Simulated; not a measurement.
A series of calculations on SiH$_{2}$OBrF

Part 1: Relaxation

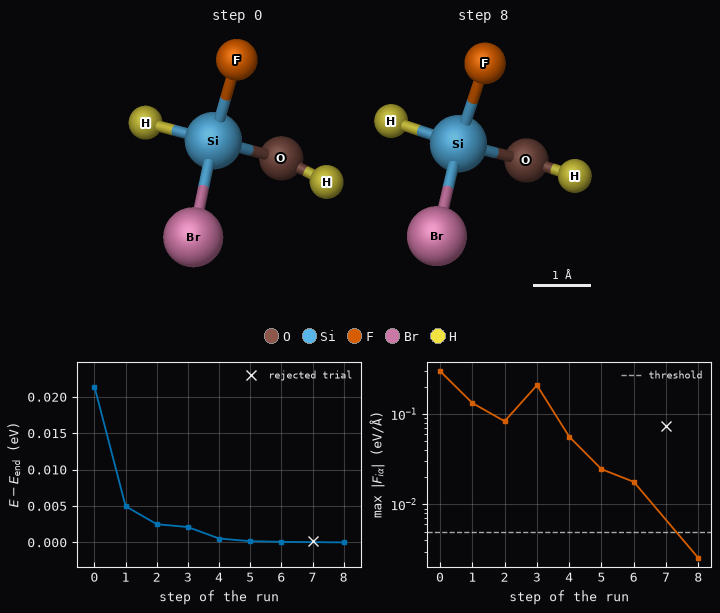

First and last geometry of a constrained relaxation of SiH$_{2}$OBrF, with the history of the run. A ball-and-stick model, seen at a tilt.

These are results of RKS PBE0-D4/def2-TZVP, not measurements. Settings: held fixed: the distance between atoms 2 (Si) and 3 (F), counting from 1; force threshold 0.005 eV/Å; at most 200 steps.

Question: Did the run converge, and what did it change?

Answer: It converged. An H atom moves most after the best rigid fit: 0.11 Å. Largest moves by element: H 0.11 Å, F 0.08 Å, Si 0.06 Å, Br 0.06 Å, O 0.04 Å. Near-neighbour distances that change, for instance: Br–Si 2.205 → 2.186 Å, O–Si 1.618 → 1.611 Å. Among the angles between lasting bonds that change: O–Si–Br 111.2° → 113.6°, O–Si–F 111.1° → 108.8°. After 7 accepted moves (8 points after the start) the energy has fallen by 0.021 eV. Largest force component: 0.3 eV/Å at the start, 0.0025 eV/Å at the end. The line search rejected the trial step at point 7 of the run, counted from 0. The run took roughly 90 core-seconds on a shared host.

```tsv
step	E − E(0), eV	largest force component, eV/Å	note
0	0.0000	0.3013	
1	-0.0164	0.1333	
2	-0.0189	0.0837	
3	-0.0193	0.2099	
4	-0.0209	0.0565	
5	-0.0212	0.0246	
6	-0.0213	0.0178	
7	-0.0212	0.0748	rejected
8	-0.0214	0.0025
```

Part 2: Relaxation

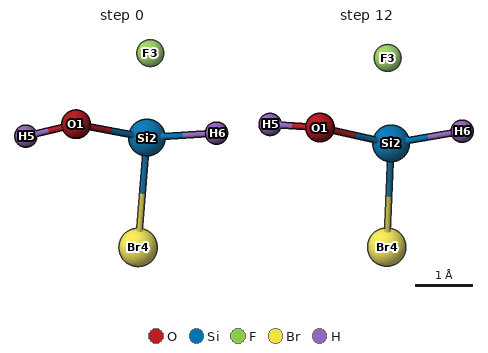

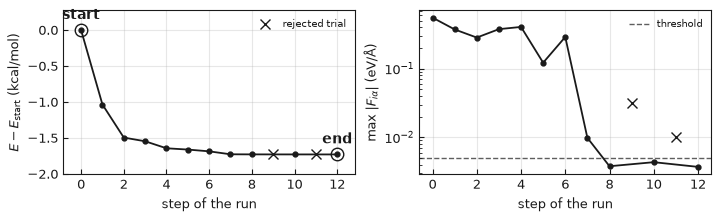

First and last geometry of a constrained relaxation of SiH₂OBrF, with the history of the run. The picture is a ball-and-stick view, seen at a tilt.

These are results of an electronic-structure code, RKS PBE0-D4/def2-TZVP, not measurements.

The input:
```yaml
crystal:
  periodic: [false, false, false]
  atoms:
    - {symbol: O, position_ang: [0.710328, 1.060870, -0.339843]}
    - {symbol: Si, position_ang: [0.093820, -0.338710, 0.188069]}
    - {symbol: F, position_ang: [0.276238, -1.870648, -1.296440]}
    - {symbol: Br, position_ang: [-2.060206, -0.148653, 0.621869]}
    - {symbol: H, position_ang: [0.230164, 1.577987, -0.988915]}
    - {symbol: H, position_ang: [0.838907, -0.741555, 1.384537]}
basis:
  gaussian: {orbitals: def2-TZVP}
hamiltonian: {xc: pbe0, dispersion: d4}
relax: {f_tol: 0.005, max_steps: 200, constraints: [{distance: [1, 2]}]}
```

What do the curves and the structures tell?

Answer. It converged. Over 10 accepted moves (12 points after the start) the energy falls by 1.73 kcal/mol. Largest force component: 0.55 eV/Å at the start, 0.0037 eV/Å at the end. The line search rejected the trial steps at points 9, 11 of the run, counted from 0. The forces were under the threshold at step 8 (counted from 0), but the run went on from there. The atom that moves furthest after the best rigid fit is H5 (0.22 Å). Largest moves by element: H 0.22 Å, F 0.16 Å, Si 0.12 Å, Br 0.10 Å, O 0.06 Å. Some distances before and after: Si2–Br4 2.205 → 2.169 Å, O1–Si2 1.618 → 1.604 Å. Bond angles that change, for instance: O1–Si2–Br4 111.2° → 115.9°, Br4–Si2–H6 111.1° → 114.6°, O1–Si2–H6 108.1° → 111.0°. The run took of the order of 2 core-minutes on a shared host.

```json
{"step": "0", "E − E(0), kcal/mol": "0.00", "largest force component, eV/Å": "0.5527", "note": ""}
{"step": "1", "E − E(0), kcal/mol": "-1.03", "largest force component, eV/Å": "0.3720", "note": ""}
{"step": "2", "E − E(0), kcal/mol": "-1.49", "largest force component, eV/Å": "0.2833", "note": ""}
{"step": "3", "E − E(0), kcal/mol": "-1.55", "largest force component, eV/Å": "0.3757", "note": ""}
{"step": "4", "E − E(0), kcal/mol": "-1.64", "largest force component, eV/Å": "0.4047", "note": ""}
{"step": "5", "E − E(0), kcal/mol": "-1.66", "largest force component, eV/Å": "0.1220", "note": ""}
{"step": "6", "E − E(0), kcal/mol": "-1.69", "largest force component, eV/Å": "0.2890", "note": ""}
{"step": "7", "E − E(0), kcal/mol": "-1.73", "largest force component, eV/Å": "0.0098", "note": ""}
{"step": "8", "E − E(0), kcal/mol": "-1.73", "largest force component, eV/Å": "0.0038", "note": ""}
{"step": "9", "E − E(0), kcal/mol": "-1.73", "largest force component, eV/Å": "0.0314", "note": "rejected"}
{"step": "10", "E − E(0), kcal/mol": "-1.73", "largest force component, eV/Å": "0.0043", "note": ""}
{"step": "11", "E − E(0), kcal/mol": "-1.73", "largest force component, eV/Å": "0.0100", "note": "rejected"}
{"step": "12", "E − E(0), kcal/mol": "-1.73", "largest force component, eV/Å": "0.0037", "note": ""}
```

Part 3: Scan

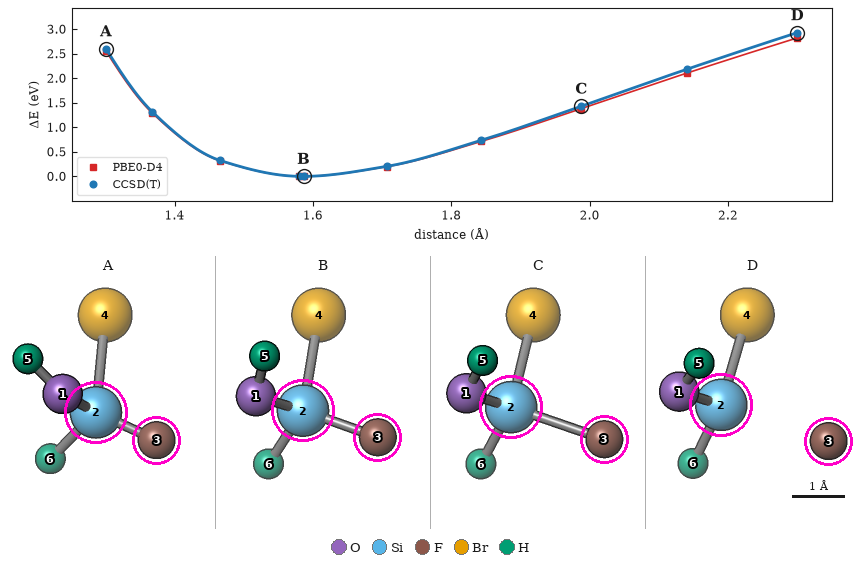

SiH$_{2}$OBrF: the Si2–F3 distance is varied, with all other coordinates relaxed. The lettered frames are marked on the plot, at the values of CCSD(T). Style: ball-and-stick. Shown from a free direction. The ringed atoms are those of the scanned coordinate.

Computed with an electronic-structure code: CCSD(T), PBE0-D4, basis def2-TZVPP, on geometries relaxed under the constraint at PBE0-D4/def2-TZVP. Coupled cluster with a frozen core. Energies are counted from the PBE0-D4/def2-TZVP minimum geometry at the same level.

> What does the scan show?

With CCSD(T): of the computed points the lowest is at the distance 1.586 Å, 0.000 eV. The curvature at the lowest point is about 36 eV/Å² (5.8 mdyn/Å). The well is steeper on the short side, as for any bond. At 2.300 Å the levels give PBE0-D4 2.821 eV, CCSD(T) 2.928 eV.

Part 4: Scan

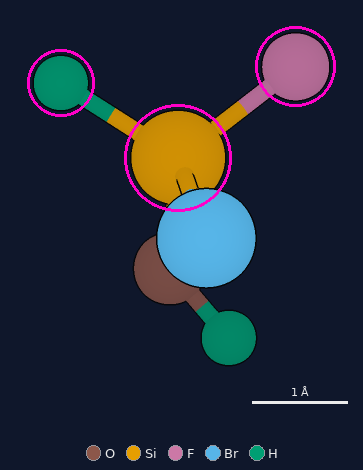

SiH$_{2}$OBrF: the F3–Si2–H6 angle is varied, with the rest of the molecule carried along rigidly. The picture shows the minimum geometry. The ringed atoms are those of the scanned coordinate. A ball-and-stick model, seen onto the plane of the angle.

Computed with an electronic-structure code: PBE0-D4, r2SCAN-D4, basis def2-TZVPP, on geometries moved rigidly from the minimum at PBE0-D4/def2-TZVP. Energies are counted from the PBE0-D4/def2-TZVP minimum geometry at the same level.

The input:
```yaml
crystal:
  periodic: [false, false, false]
  atoms:
    - {symbol: O, position_ang: [0.710328, 1.060870, -0.339843]}
    - {symbol: Si, position_ang: [0.093820, -0.338710, 0.188069]}
    - {symbol: F, position_ang: [0.228988, -1.473840, -0.911917]}
    - {symbol: Br, position_ang: [-2.060206, -0.148653, 0.621869]}
    - {symbol: H, position_ang: [0.230164, 1.577987, -0.988915]}
    - {symbol: H, position_ang: [0.838907, -0.741555, 1.384537]}
basis:
  gaussian: {orbitals: def2-TZVPP}
hamiltonian: {xc: pbe0, dispersion: d4}
```

What energies does the calculation give (the angle: 79.0, 86.5, 94.0, 101.5, 109.0, 116.5, 124.0, 131.5, 139.0°)?

Energies in kJ/mol.

| angle (°) | PBE0-D4 | r2SCAN-D4 |
| --- | --- | --- |
| 79.0 | 95.4 | 95.3 |
| 86.5 | 51.0 | 50.8 |
| 94.0 | 21.7 | 21.5 |
| 101.5 | 5.2 | 5.1 |
| 109.0 | 0.0 | 0.0 |
| 116.5 | 5.1 | 5.3 |
| 124.0 | 20.3 | 20.7 |
| 131.5 | 45.6 | 46.2 |
| 139.0 | 81.6 | 82.5 |

With PBE0-D4: of the computed points the lowest is at the angle 109.0°, 0.0 kJ/mol. The curvature at the lowest point is about 6.4 eV/rad². At 79.0° the levels give r2SCAN-D4 95.3 kJ/mol, PBE0-D4 95.4 kJ/mol.

The computed profile:

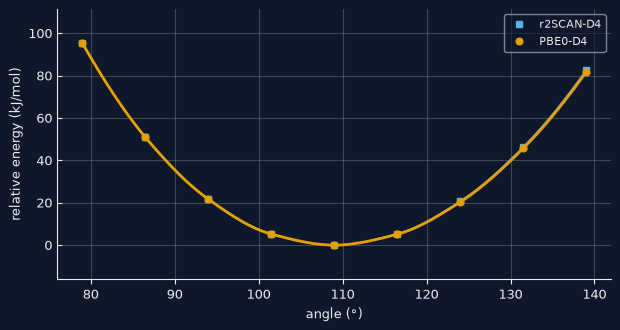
